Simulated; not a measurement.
## 4-layer F-CC-F chair (AA) in a perpendicular field

Aim: how the 4-layer F-CC-F chair (AA) screens a field along its normal, and what the field does to its bands. A positive field points along +c.

Calculated with an electronic-structure code; plane-wave DFT, PBE-D3(BJ), built-in PAW (set soft_1); PAW set soft_1.

## Step 1: Starting point

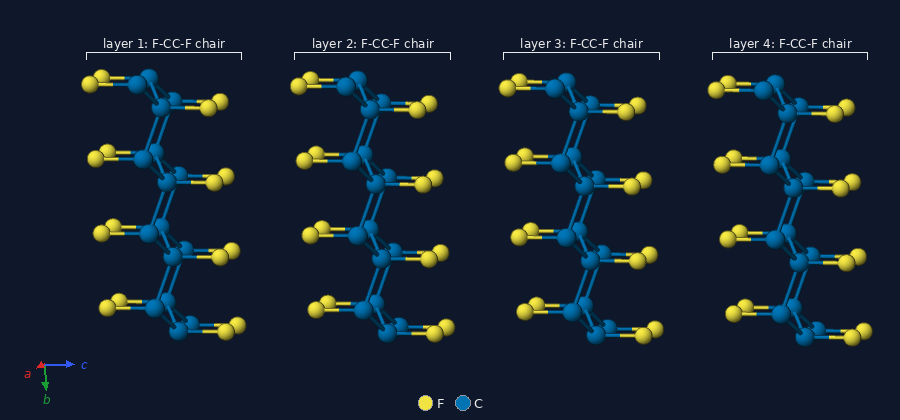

Start, viewed from the side, with the c axis across the page; fluorine yellow, carbon blue. 2×4×1 cells are drawn.

The cell holds 16 atoms: 8 F and 8 C. Its edges and angles: a = 2.508 Å, b = 2.508 Å, c = 72.567 Å, α = 90.0°, β = 90.0°, γ = 120.0°. Regions: layer 1: F-CC-F chair, 4 atoms (2 F and 2 C); layer 2: F-CC-F chair, 4 atoms (2 F and 2 C); layer 3: F-CC-F chair, 4 atoms (2 F and 2 C); layer 4: F-CC-F chair, 4 atoms (2 F and 2 C). Vacuum lies along c.

## Step 2: Relaxation

The starting cell is a guess, so the in-plane lattice and the atoms are relaxed first, with the slab cut off from its images along the normal.

File input.yaml:

```yaml
crystal:
  lattice:
    - [2.508, 0.0, 0.0]
    - [-1.254, 2.1719917127, 0.0]
    - [0.0, 0.0, 72.5666666684]
  atoms:
    - { symbol: F, position: [0.6666666667, 0.3333333333, 0.3569131833] }
    - { symbol: C, position: [0.6666666667, 0.3333333333, 0.3752411576] }
    - { symbol: C, position: [0.3333333333, 0.6666666667, 0.382223243] }
    - { symbol: F, position: [0.3333333333, 0.6666666667, 0.4005512173] }
    - { symbol: F, position: [0.6666666667, 0.3333333333, 0.4377583831] }
    - { symbol: C, position: [0.6666666667, 0.3333333333, 0.4560863574] }
    - { symbol: C, position: [0.3333333333, 0.6666666667, 0.4630684428] }
    - { symbol: F, position: [0.3333333333, 0.6666666667, 0.4813964171] }
    - { symbol: F, position: [0.6666666667, 0.3333333333, 0.5186035829] }
    - { symbol: C, position: [0.6666666667, 0.3333333333, 0.5369315572] }
    - { symbol: C, position: [0.3333333333, 0.6666666667, 0.5439136426] }
    - { symbol: F, position: [0.3333333333, 0.6666666667, 0.5622416169] }
    - { symbol: F, position: [0.6666666667, 0.3333333333, 0.5994487827] }
    - { symbol: C, position: [0.6666666667, 0.3333333333, 0.617776757] }
    - { symbol: C, position: [0.3333333333, 0.6666666667, 0.6247588424] }
    - { symbol: F, position: [0.3333333333, 0.6666666667, 0.6430868167] }
  periodic: [true, true, false]
kpoints:
  mp_grid: { grid: [18, 18, 1] }
hamiltonian:
  xc: pbe
  dispersion: d3bj
  pseudopotentials: { kind: paw, paw: { folder: soft_1 } }
scf:
  occupations: { method: fermi_dirac, width: 0.05 }
  convergence: { dr2_threshold: 1.0e-09 }
relax:
  f_tol: 0.004
  max_steps: 90
  cell: {}
output:
  write_potential: true
  write_density: true
  volumetric_format: npy
```

On the command line:

```sh
$ dft run input.yaml --threads 4 --pin off --max-ram 8192MiB --backend cpu --events-out ev --progress --plain --runs-dir out
```

Numbers of over 12 decimals in the logs are rounded to 6 here.

Output:

```text
Warning: relax.cell: scf.convergence.dr2_threshold = 1e-9 eV is looser than the 1.69028170214e-10 eV advised for a relaxation that steers and ends on the stress (1e-10 eV for each atom of the cell: 16, times the square of relax.cell.stress_2d_tol = 0.05 N/m over 30.8 Å (the atoms' height at the walk's start and 5 Å past either face), 1.625e-2 GPa, over a crystal's default 0.05). What an SCF threshold leaves in a stress goes as its square root, and in the free energy as the threshold itself, and one threshold admits the most on a small cell: [figures from the program's tests cut] Set scf.convergence.dr2_threshold to 1.69028170214e-10 eV or tighter. [rest of the remark cut]
Engine: dft, x86_64-unknown-linux-gnu
Pseudopotentials: kind: paw
Pseudopotential: F, paw, valence charge 7, recommended cutoff 420 eV (normal), soft_1/F.paw
Pseudopotential: C, paw, valence charge 4, recommended cutoff 420 eV (normal), soft_1/C.paw
Functional definition: PBE
  parameter kappa = 0.804
  parameter beta = 0.066725
  exchange = pbe_x(kappa = kappa, mu = beta*pi^2/3)
  correlation = pbe_c(beta = beta)
Crystal: 16 atoms, lattice volume = 395.296 Å³
Basis set: ecut = 420 eV, 7725 PW (Γ), exchange–correlation on 36×36×972 points (8 copies of the dense FFT grid, shifted against one another)
Bands: 60, of which v1, the nominal top of the filled ones, is band 44 counted from 1 (43 counted from 0)
Symmetry: 12 space group operations
Space group: P-3m1 (ITA 164), of the structure as read, at distance tolerance 7.3e-5 Å
k-points: 37 of 324
Non-local potential: F, projectors of the file, l = 0: 2, l = 1: 2, l = 2: 1
Non-local potential: C, projectors of the file, l = 0: 2, l = 1: 2, l = 2: 1
PAW form: soft (Blöchl's): semilocal exchange-correlation on the pseudo side does not see the compensation charge
PAW one-centre angular grid: F, 110 points (default); XC on 64 Gauss nodes
PAW one-centre angular grid: C, 110 points (default); XC on 64 Gauss nodes
Initial density: superposition of atomic densities (neutral atoms: chi_scale 0, normalization atom)
Initial wavefunctions: pseudopotential atomic-orbital guess
Functional: x = pbe(κ = 0.804, μ = 0.219515), c = pbe(β = 0.066725)
SCF iter   1: F=—  HF=-8469.299817 eV  |F-HF|=—  |Δ(HF+E_count)|=         —  Δρ=7.81e-2  dr2=1.09e1  ethr=3.10e-3  ⟨swp⟩=10.4  Hψ=14015  notcnv=0  defer=91
preconditioner: auto → Resta (q_TF=auto, 2.124 Å⁻¹)  ε∞=1.8  [insulator: Δε(μ)=3.712 eV  Ē_g=19.800 eV  σ=0.050 eV  W_gap=1.00  n_scr=48 (ndim 8)  ℏωp=17.5 eV  f_vac=0.678  D(μ)=0.00/eV (n_scr^D=0)  ε∞_Penn≈1.8  vacuum switching on, ρ_ref=2.8e-2 e/Å³]
SCF iter   2: F=—  HF=-8466.272857 eV  |F-HF|=—  |Δ(HF+E_count)|=    3.03e0  Δρ=3.42e-2  dr2=1.91e0  ethr=3.10e-3  ⟨swp⟩=3.1  Hψ=4516  notcnv=0  defer=428
SCF iter   3: F=—  HF=-8465.932020 eV  |F-HF|=—  |Δ(HF+E_count)|=   3.41e-1  Δρ=1.37e-2  dr2=5.20e-1  ethr=2.17e-3  ⟨swp⟩=4.0  Hψ=4676  notcnv=0  defer=428
SCF iter   4: F=—  HF=-8465.816481 eV  |F-HF|=—  |Δ(HF+E_count)|=   1.16e-1  Δρ=2.31e-3  dr2=8.75e-3  ethr=5.91e-4  ⟨swp⟩=3.2  Hψ=4993  notcnv=0  defer=428
SCF iter   5: F=—  HF=-8465.819571 eV  |F-HF|=—  |Δ(HF+E_count)|=   3.09e-3  Δρ=4.48e-4  dr2=5.21e-4  ethr=9.95e-6  ⟨swp⟩=3.2  Hψ=4761  notcnv=0  defer=428
SCF iter   6: F=—  HF=-8465.819625 eV  |F-HF|=—  |Δ(HF+E_count)|=   5.41e-5  Δρ=2.68e-4  dr2=3.06e-4  ethr=5.92e-7  ⟨swp⟩=3.2  Hψ=4064  notcnv=0  defer=428
SCF iter   7: F=—  HF=-8465.819600 eV  |F-HF|=—  |Δ(HF+E_count)|=   2.49e-5  Δρ=8.65e-5  dr2=2.39e-5  ethr=3.48e-7  ⟨swp⟩=2.9  Hψ=3099  notcnv=0  defer=428
SCF iter   8: F=—  HF=-8465.819608 eV  |F-HF|=—  |Δ(HF+E_count)|=   8.12e-6  Δρ=1.89e-5  dr2=1.32e-6  ethr=2.72e-8  ⟨swp⟩=3.1  Hψ=4256  notcnv=0  defer=428
SCF iter   9: F=—  HF=-8465.819788 eV  |F-HF|=—  |Δ(HF+E_count)|=   1.79e-4  Δρ=6.46e-6  dr2=7.19e-8  ethr=1.50e-9  ⟨swp⟩=3.2  Hψ=4382  notcnv=0  defer=428
SCF iter  10: F=—  HF=-8465.819788 eV  |F-HF|=—  |Δ(HF+E_count)|=   7.89e-8  Δρ=1.71e-6  dr2=7.27e-9  ethr=8.18e-11  ⟨swp⟩=3.0  Hψ=4329  notcnv=0  defer=428
SCF iter  11: F=—  HF=-8465.819788 eV  |F-HF|=—  |Δ(HF+E_count)|=   2.46e-9  Δρ=7.53e-7  dr2=2.28e-9  ethr=1.14e-12  ⟨swp⟩=11.7  Hψ=17392  notcnv=0
SCF iter  12: F=-8465.819788 eV  HF=-8465.819788 eV  |F-HF|=1.16e-9  |Δ(HF+E_count)|=  8.55e-11  Δρ=1.90e-7  dr2=1.15e-10  ethr=1.14e-12  ⟨swp⟩=10.0  Hψ=14498  notcnv=0
SCF 1 converged in 12 iterations: F = -8465.819788 eV  dr2 = 1.15e-10
  greatest PAW one-centre occupation: 0.934 electrons in one spin orbital (limit 2), on the F atom at site 11 (counted from 0), in its partial waves of l = 0
relax step   1: F+E_penalty+E_count = -8465.81978779 eV  Δ(F+E_penalty+E_count) = +0.000e0 eV  max|allowed force component| = 1.794e0 eV/Å  Δτ_max = 0.0000 Å  P = +44.332 N/m  Ω = 395.296 Å³  fix = [c, alpha, beta]  reactions: c +0.000 N/m  (12 SCF iters, accepted)
Crystal: 16 atoms, lattice volume = 413.700 Å³
Basis set: ecut = 420 eV, 8277 PW (Γ), exchange–correlation on 36×36×972 points (8 copies of the dense FFT grid, shifted against one another)
Initial density: handed on by an earlier stage of this run
Initial wavefunctions: those handed on with the density
iter 1 solved again at ethr=1.86e-4 eV; its pass at ethr=3.10e-3 eV (dr2=1.64e-1 eV) is discarded
SCF iter   1: F=—  HF=-8466.486554 eV  |F-HF|=—  |Δ(HF+E_count)|=         —  Δρ=7.43e-3  dr2=1.67e-1  ethr=1.86e-4  ⟨swp⟩=5.6  Hψ=13144  notcnv=0  defer=47
preconditioner: auto → Resta (q_TF=auto, 2.108 Å⁻¹)  ε∞=1.8  [insulator: Δε(μ)=2.998 eV  Ē_g=18.933 eV  σ=0.050 eV  W_gap=1.00  n_scr=48 (ndim 8)  ℏωp=17.1 eV  f_vac=0.682  D(μ)=0.00/eV (n_scr^D=0)  ε∞_Penn≈1.8  vacuum switching on, ρ_ref=2.6e-2 e/Å³]
SCF iter   2: F=—  HF=-8466.439688 eV  |F-HF|=—  |Δ(HF+E_count)|=   4.69e-2  Δρ=3.35e-3  dr2=2.17e-2  ethr=1.86e-4  ⟨swp⟩=4.8  Hψ=4813  notcnv=0  defer=80
SCF iter   3: F=—  HF=-8466.438792 eV  |F-HF|=—  |Δ(HF+E_count)|=   8.97e-4  Δρ=1.30e-3  dr2=3.06e-3  ethr=2.46e-5  ⟨swp⟩=2.8  Hψ=4654  notcnv=0  defer=154
SCF iter   4: F=—  HF=-8466.438313 eV  |F-HF|=—  |Δ(HF+E_count)|=   4.79e-4  Δρ=3.86e-4  dr2=3.09e-4  ethr=3.47e-6  ⟨swp⟩=3.2  Hψ=4527  notcnv=0  defer=157
SCF iter   5: F=—  HF=-8466.438422 eV  |F-HF|=—  |Δ(HF+E_count)|=   1.09e-4  Δρ=9.84e-5  dr2=3.08e-5  ethr=3.51e-7  ⟨swp⟩=3.1  Hψ=4485  notcnv=0  defer=156
SCF iter   6: F=—  HF=-8466.438485 eV  |F-HF|=—  |Δ(HF+E_count)|=   6.35e-5  Δρ=4.10e-5  dr2=7.81e-6  ethr=3.50e-8  ⟨swp⟩=3.2  Hψ=4405  notcnv=0  defer=156
SCF iter   7: F=—  HF=-8466.438671 eV  |F-HF|=—  |Δ(HF+E_count)|=   1.85e-4  Δρ=1.12e-5  dr2=1.84e-7  ethr=8.88e-9  ⟨swp⟩=3.0  Hψ=3917  notcnv=0  defer=156
[...]
relax step  13: F+E_penalty+E_count = -8466.60324905 eV  Δ(F+E_penalty+E_count) = -1.798e-5 eV  max|allowed force component| = 1.445e-3 eV/Å  Δτ_max = 0.0049 Å  P = +0.002 N/m  Ω = 424.013 Å³  energy of the carried Pulay correction = -2.865e-3 eV  fix = [c, alpha, beta]  reactions: c +0.000 N/m  (9 SCF iters, accepted)
iter 1 solved again at ethr=1.51e-7 eV; its pass at ethr=3.10e-3 eV (dr2=1.33e-4 eV) is discarded
SCF iter   1: F=—  HF=-8466.605486 eV  |F-HF|=—  |Δ(HF+E_count)|=         —  Δρ=3.60e-5  dr2=5.75e-7  ethr=1.51e-7  ⟨swp⟩=6.8  Hψ=24631  notcnv=0  defer=3
preconditioner: auto → Resta (q_TF=auto, 2.099 Å⁻¹)  ε∞=1.8  [insulator: Δε(μ)=3.016 eV  Ē_g=18.445 eV  σ=0.050 eV  W_gap=1.00  n_scr=48 (ndim 8)  ℏωp=16.9 eV  f_vac=0.679  D(μ)=0.00/eV (n_scr^D=0)  ε∞_Penn≈1.8  vacuum switching on, ρ_ref=2.5e-2 e/Å³]
SCF iter   2: F=—  HF=-8466.606124 eV  |F-HF|=—  |Δ(HF+E_count)|=   6.38e-4  Δρ=1.65e-5  dr2=1.59e-7  ethr=6.53e-10  ⟨swp⟩=3.7  Hψ=5656  notcnv=0
SCF iter   3: F=—  HF=-8466.606242 eV  |F-HF|=—  |Δ(HF+E_count)|=   1.19e-4  Δρ=6.55e-6  dr2=3.71e-8  ethr=1.81e-10  ⟨swp⟩=3.5  Hψ=4851  notcnv=0
SCF iter   4: F=—  HF=-8466.606275 eV  |F-HF|=—  |Δ(HF+E_count)|=   3.28e-5  Δρ=9.94e-7  dr2=2.86e-9  ethr=4.21e-11  ⟨swp⟩=3.1  Hψ=4557  notcnv=0  defer=3
iter 5 met the thresholds in force, and the SCF goes on: an eigenvalue changes by 8.82 meV, over its tolerance of 1.33 meV (output.eigenvalues, Limitations)
SCF iter   5: F=-8466.606277 eV  HF=-8466.606277 eV  |F-HF|=1.56e-7  |Δ(HF+E_count)|=   1.63e-6  Δρ=4.56e-7  dr2=8.39e-10  ethr=1.14e-12  ⟨swp⟩=24.1  Hψ=21078  notcnv=0
iter 6 met the thresholds in force, and the SCF goes on: an eigenvalue changes by 2.11 meV, over its tolerance of 1.08 meV (output.eigenvalues, Limitations)
SCF iter   6: F=-8466.606277 eV  HF=-8466.606277 eV  |F-HF|=2.03e-8  |Δ(HF+E_count)|=   1.37e-7  Δρ=1.22e-7  dr2=5.45e-11  ethr=1.00e-12  ⟨swp⟩=10.6  Hψ=15109  notcnv=0
Mixer restart at iter 6: flushing history
SCF iter   7: F=-8466.606277 eV  HF=-8466.606277 eV  |F-HF|=1.50e-9  |Δ(HF+E_count)|=   2.01e-8  Δρ=2.98e-7  dr2=6.69e-10  ethr=1.00e-12  ⟨swp⟩=9.4  Hψ=15373  notcnv=0
SCF 14 converged in 7 iterations: F = -8466.606277 eV  dr2 = 6.69e-10
relax step  14: F+E_penalty+E_count = -8466.60627680 eV  Δ(F+E_penalty+E_count) = -3.028e-3 eV  max|allowed force component| = 1.561e-3 eV/Å  Δτ_max = 0.0000 Å  P = +0.049 N/m  Ω = 424.013 Å³  fix = [c, alpha, beta]  reactions: c +0.000 N/m  stress off target by 4.90e-2 N/m on what of the cell is left free  SCF on the basis re-selected at this cell (its energy is not comparable with the rows above)  (7 SCF iters)
basis re-selected at this cell: Δ(F+E_penalty+E_count) = -3.028e-3 eV, ΔP = +0.047 N/m vs the last step (what re-selecting the basis moved, of the pressure what is left beyond the Pulay correction that the steps carried, after the strain that the cell walked since its last selection, with what the two solves' SCF thresholds leave and, on support functions, any second-order correction that the steps lacked; it is no m [...]
WARN: The output density's exchange-correlation potential varies sharply where the density is thin. Do not read a vacuum level from v_tot or v_xc, or from such a field of the output density. On a cell that repeats whose density bears no net charge and no dipole along the vacuum's axis use v_es (v_loc + v_h of the components); under efield.dipole_correction with no amplitude use v_es + v_field, which holds any externa [...]
SCF converged after 7 iterations
an eigenvalue changed by more than its tolerance at an iteration that met the thresholds in force, so the SCF went on 2 times, its first undamped step at iteration 6: the last check found none over its tolerance
Free energy (F): -8466.606277 eV
Harris-Foulkes:  -8466.606277 eV  (|F-HF|=1.50e-9)
Internal energy: -8466.606277 eV  (E = F + TS)
E sigma→0 (E₀):  -8466.606277 eV
Fermi energy:    -6.138086 eV
--- Per-component energies (eV) ---
  E_band       = -1529.700628
  E_kinetic    = 2276.615564
  E_local      = -1243966.423859  (includes V_loc(G=0)·N_el)
  E_nonlocal   = 880.115155
  E_hartree    = 620583.574697
  E_xc         = -986.509698
  E_vxc        = -1246.835581  (∫ρ·V_xc dr)
  E_paw        = -2435.964634  (= ΣΔE_a)
  E_vpaw       = -640.312157  (= ΣTr[D̂ρ^β])
  E_aug_tail   = 0.005916  (compensation charges beyond the density's cutoff)
  E_ewald      = 615183.327600
  E_disp       = -1.347017  (pairwise vdW)
  E_smearing   = -0.000000  (= −TS)
  E_closure    = 0.000000  (closes the sum)
  Σ components = -8466.606277   (vs F -8466.606277, Δ=0.00e0)
--- Forces (eV/Å), atoms counted from 1 ---
  atom   1  F     -0.00000000     0.00000000    -0.00023477
  atom   2  C      0.00000000    -0.00000000    -0.00156053
  atom   3  C      0.00000000     0.00000000     0.00145171
  atom   4  F      0.00000000    -0.00000000     0.00042729
  atom   5  F      0.00000000     0.00000000    -0.00063190
  atom   6  C     -0.00000000    -0.00000000    -0.00075904
  atom   7  C      0.00000000     0.00000000     0.00099165
  atom   8  F      0.00000000    -0.00000000     0.00028353
  atom   9  F     -0.00000000     0.00000000    -0.00028353
  atom  10  C      0.00000000    -0.00000000    -0.00099165
  atom  11  C     -0.00000000     0.00000000     0.00075904
  atom  12  F      0.00000000    -0.00000000     0.00063190
  atom  13  F     -0.00000000     0.00000000    -0.00042729
  atom  14  C      0.00000000    -0.00000000    -0.00145171
  atom  15  C     -0.00000000     0.00000000     0.00156053
  atom  16  F      0.00000000    -0.00000000     0.00023477
  max |Σ_I F_I| component: 6.94e-17 eV/Å
--- 2D stress c σ (N/m, compression-positive) ---
        0.049018      -0.000000      -0.000000
       -0.000000       0.049018      -0.000000
       -0.000000      -0.000000       0.000000
  P = ½ c Tr σ = 0.0490 N/m
--- Band table (eV; the first three rows and the last of 37) ---
  k-point 0: bands = [... 40 lower, -7.7057, -7.7057, -7.7033, -7.7033, -4.6871, -4.5625, -4.3933, -4.2416, ... 12 higher]
  k-point 1: bands = [... 40 lower, -7.7919, -7.7874, -7.7828, -7.7801, -4.5093, -4.3844, -4.2140, -4.0603, ... 12 higher]
  k-point 2: bands = [... 40 lower, -7.9929, -7.9872, -7.9814, -7.9775, -4.0906, -3.9697, -3.8034, -3.6519, ... 12 higher]
  k-point 36: bands = [... 40 lower, -10.7674, -10.7299, -10.6870, -10.6538, 1.1748, 1.1748, 1.2034, 1.2034, ... 12 higher]
  ° read free of the cell's end (the report's vacuum.weakly_bound_levels)
--- Relaxed structure (12 steps of the walk, 12 accepted, 2 SCFs on fresh bases) ---
  F+E_penalty+E_count = -8466.60627680 eV   max|allowed force component| = 1.561e-3 eV/Å   (the final SCF, on the basis selected at the relaxed cell)
  cell:  # Å, volume = 424.0131 Å³
    - [2.597501, 0.0, 0]
    - [-1.298750, 2.249502, 0]
    - [0, 0, 72.5666666684]
  atoms:
    - { symbol: F, position: [0.666667, 0.333333, 0.355000] }
    - { symbol: C, position: [0.666667, 0.333333, 0.373911] }
    - { symbol: C, position: [0.333333, 0.666667, 0.380689] }
    - { symbol: F, position: [0.333333, 0.666667, 0.399596] }
    - { symbol: F, position: [0.666667, 0.333333, 0.436828] }
    - { symbol: C, position: [0.666667, 0.333333, 0.455734] }
    - { symbol: C, position: [0.333333, 0.666667, 0.462511] }
    - { symbol: F, position: [0.333333, 0.666667, 0.481417] }
    - { symbol: F, position: [0.666667, 0.333333, 0.518583] }
    - { symbol: C, position: [0.666667, 0.333333, 0.537489] }
    - { symbol: C, position: [0.333333, 0.666667, 0.544266] }
    - { symbol: F, position: [0.333333, 0.666667, 0.563172] }
    - { symbol: F, position: [0.666667, 0.333333, 0.600404] }
    - { symbol: C, position: [0.666667, 0.333333, 0.619311] }
    - { symbol: C, position: [0.333333, 0.666667, 0.626089] }
    - { symbol: F, position: [0.333333, 0.666667, 0.645000] }
```

Elapsed: 3.7 min, on 4 threads of Intel Xeon Platinum 8375C at 2.90GHz (Ice Lake), shared host; peak memory 1.5 GiB; 14 min of CPU time.

Relaxation path:

```tsv
step	energy less that of the first step (eV)	largest force component (eV/Å)	volume (Å³)
1	0.0000	1.7941	395.30
2	-0.6189	0.8521	413.70
3	-0.7170	0.1588	420.66
4	-0.7176	0.0230	422.59
5	-0.7186	0.0068	422.14
6	-0.7188	0.0046	422.05
7	-0.7191	0.0145	421.94
8	-0.7190	0.0095	421.97
9	-0.7190	0.0016	422.02
10*	-0.7841	0.0039	422.02
11	-0.7840	0.0192	423.57
12	-0.7834	0.0004	424.02
13	-0.7835	0.0014	424.01
14*	-0.7865	0.0016	424.01
```

Relaxation steps marked * repeat the geometry before them on a plane-wave basis chosen anew for their cell, so energy and pressure can jump there.

The run keeps the 12 symmetry operations that it works with, so distortions that break them were not tested.

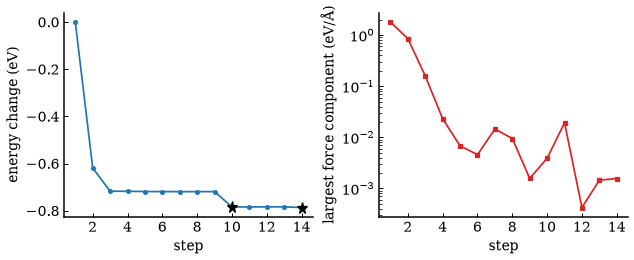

Energy and largest force along the relaxation. Stars mark steps on a basis chosen anew.

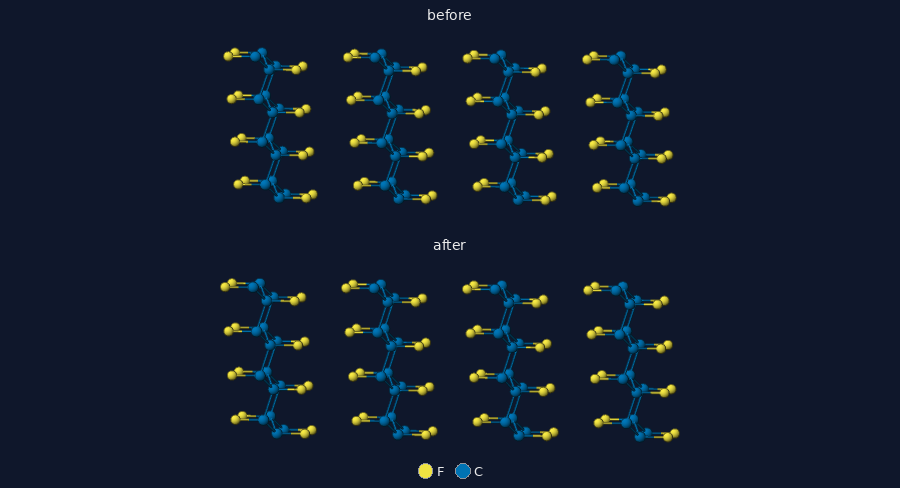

The structure before and after the relaxation, drawn at the same scale.

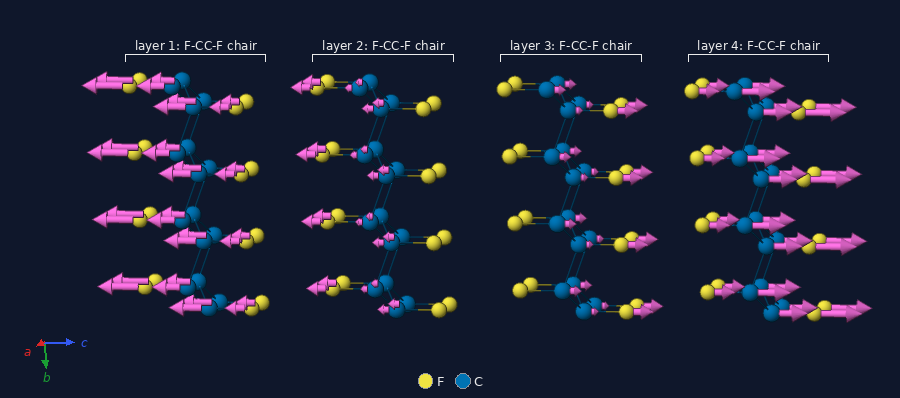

Displacements in the relaxation, exaggerated, measured against the changing cell; the longest in the cell stands for 0.14 Å. 2×4×1 cells are drawn.

```tsv
cell as run	before	after	change
a (Å)	2.508	2.598	+3.6 %
b (Å)	2.508	2.598	+3.6 %
```

The atoms that moved most (Å, along periodic axes as changes of fractional coordinates times the final cell, across vacuum about the mean position):

```tsv
atom	dx	dy	dz	length
F16	0.000	0.000	0.139	0.139
F1	0.000	0.000	-0.139	0.139
C3	0.000	0.000	-0.111	0.111
C14	0.000	0.000	0.111	0.111
C15	0.000	0.000	0.097	0.097
C2	0.000	0.000	-0.097	0.097
F4	0.000	0.000	-0.069	0.069
F13	0.000	0.000	0.069	0.069
```

The relaxed structure:

```cif
data_structure
_symmetry_space_group_name_H-M 'P 1'
_symmetry_Int_Tables_number 1
_cell_length_a 2.5975
_cell_length_b 2.5975
_cell_length_c 72.5667
_cell_angle_alpha 90.000
_cell_angle_beta 90.000
_cell_angle_gamma 120.000
_cell_volume 424.01
loop_
_atom_site_label
_atom_site_type_symbol
_atom_site_fract_x
_atom_site_fract_y
_atom_site_fract_z
_atom_site_occupancy
F1 F 0.66667 0.33333 0.35500 1
C2 C 0.66667 0.33333 0.37391 1
C3 C 0.33333 0.66667 0.38069 1
F4 F 0.33333 0.66667 0.39960 1
F5 F 0.66667 0.33333 0.43683 1
C6 C 0.66667 0.33333 0.45573 1
C7 C 0.33333 0.66667 0.46251 1
F8 F 0.33333 0.66667 0.48142 1
F9 F 0.66667 0.33333 0.51858 1
C10 C 0.66667 0.33333 0.53749 1
C11 C 0.33333 0.66667 0.54427 1
F12 F 0.33333 0.66667 0.56317 1
F13 F 0.66667 0.33333 0.60040 1
C14 C 0.66667 0.33333 0.61931 1
C15 C 0.33333 0.66667 0.62609 1
F16 F 0.33333 0.66667 0.64500 1
```

This step gave:

```
gap on the k-mesh : 3.016 eV
```

The lattice constant a goes from 2.508 to 2.598 Å.

[end of part 1 of 2]

[Logs are printed without paths, hosts, clocks, repeated set-up lines and the standing remarks that a program may print on its own settings, such as how far it seeks lower states.]

[Hosts, paths, dates, database ids (printed as entryN), source tags and the programs' standing remarks are cut or masked in the printed files.]

[Maps of the electrostatic potential energy from the program leave out the sawtooth potential of an applied field or a dipole correction, so their vacuum need not be flat; planar profiles and work functions include it.]
